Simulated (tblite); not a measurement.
**Run report: C4H15NSi3, frequency calculation**

System: C4H15NSi3.
Method: GFN2-xTB harmonic vibrations, gas phase (tblite 0.8.0).

It belongs to a series of runs on one base structure; here: H on Si replaced by iPr.

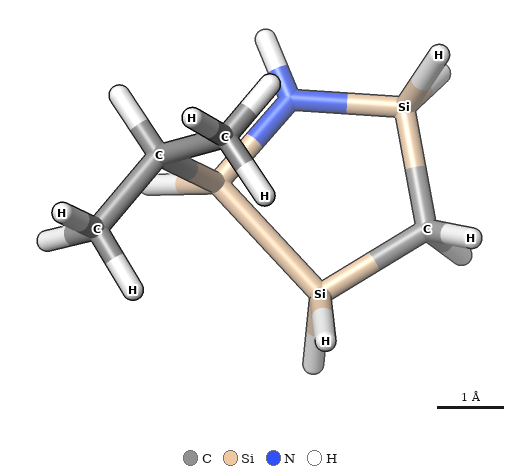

**Figure 1.** The input geometry (stick view, seen at a tilt). Bond lengths as drawn: C–C 1.53 Å, C–H 1.09 to 1.10 Å, C–Si 1.90 to 1.92 Å, H–N 1.01 Å, H–Si 1.47 to 1.48 Å, N–Si 1.73 to 1.74 Å and Si–Si 2.30 Å.

### The input
```
{"job": {"kind": "ir", "xc": "GFN2-xTB", "basis": "xTB"}, "charge": 0, "multiplicity": 1}
C     -2.651596    -0.916277     0.719344
C     -1.764491    -0.325544    -0.371474
C     -1.690522     1.192191    -0.230895
Si    -0.013325    -1.104028    -0.318643
N      1.001677    -0.379637    -1.539157
Si     2.321904     0.701354    -1.239354
C      2.609161     0.585489     0.638468
Si     1.270498    -0.483357     1.491744
H     -2.233146    -0.710725     1.703375
H     -3.653750    -0.489795     0.681068
H     -2.735957    -1.995059     0.605685
H     -2.229558    -0.549346    -1.338268
H     -2.681349     1.639786    -0.309551
H     -1.059577     1.618893    -1.007816
H     -1.270454     1.465710     0.735766
H     -0.155652    -2.527086    -0.689629
H      0.738939    -0.503051    -2.502857
H      1.964909     2.071919    -1.643236
H      3.482843     0.249415    -2.016734
H      3.595348     0.166285     0.828767
H      2.629961     1.587344     1.063447
H      1.919247    -1.586953     2.218827
H      0.600139     0.319454     2.531202
```

The first line tells a small driver script what to run in tblite; the rest is the geometry in Å.

Hardware: 1 CPU thread, shared host.

Run as:
```bash
OMP_NUM_THREADS=1 python <driver script> task.json out
```

### The program's output
```
mode    cm-1     km/mol
  1     -35.3      0.10
  2      39.1      0.08
  3      51.3      0.09
  4      95.9      0.78
  5     146.3      2.91
  6     218.1      0.10
  7     227.7      2.98
  8     237.9      0.61
  9     291.3      2.29
 10     315.4     10.08
 11     340.1      3.37
 12     391.0      5.06
 13     413.2     38.18
 14     419.1     23.14
 15     452.3     13.01
 16     478.0     56.28
 17     538.4      9.98
 18     548.9    126.04
 19     559.2     39.33
 20     608.0     62.90
 21     617.8     23.14
 22     639.1     12.05
 23     676.0    134.51
 24     702.0    168.50
 25     724.3    286.69
 26     782.8    129.71
 27     795.5    524.25
 28     810.6     31.24
 29     820.5    327.99
 30     939.4    206.77
 31     945.9      8.64
 32     947.6     12.27
 33     994.0      0.45
 34    1007.3      1.24
 35    1031.2     15.30
 36    1124.6     61.69
 37    1134.5      1.54
 38    1165.2    217.75
 39    1179.9      6.76
 40    1272.4      8.72
 41    1310.2      0.21
 42    1412.5      1.89
 43    1424.6      1.28
 44    1470.6      1.37
 45    1501.7      1.32
 46    1507.8      1.18
 47    1513.1      2.00
 48    1515.8      4.43
 49    2108.9    268.73
 50    2143.0    363.40
 51    2163.1    438.36
 52    2169.1    489.61
 53    2211.4    321.46
 54    2912.4     52.04
 55    2989.3     41.74
 56    2997.2     11.98
 57    3001.7    120.15
 58    3002.0      6.07
 59    3012.5      3.00
 60    3018.6     80.87
 61    3028.1     26.57
 62    3028.9     35.40
 63    3477.6      5.26
```

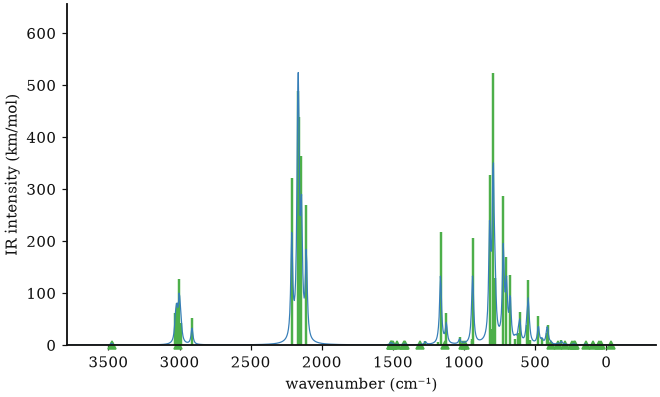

**Figure 2.** Harmonic infrared spectrum, unscaled: sticks (degenerate modes added up, dark ones marked on the axis) with a Lorentzian envelope of 16 cm⁻¹ full width, scaled to the tallest stick; imaginary modes are drawn at negative wavenumbers. 63 modes from 35i to 3478 cm⁻¹, 1 imaginary beyond 8i (35i cm⁻¹): not a clean minimum; so soft a mode can be a shallow saddle, an incomplete relaxation or noise of the force constants. The strongest line is at 796 cm⁻¹ (524 km/mol).

### Summary

```tsv
quantity	value
outcome	converged
total energy	−662.5093 eV
zero-point energy	110.9370 kcal/mol
wall time	2.3 s
peak memory	0.18 GiB
```

Hardware: one thread of Arm Neoverse N1. The machine was shared with other jobs.
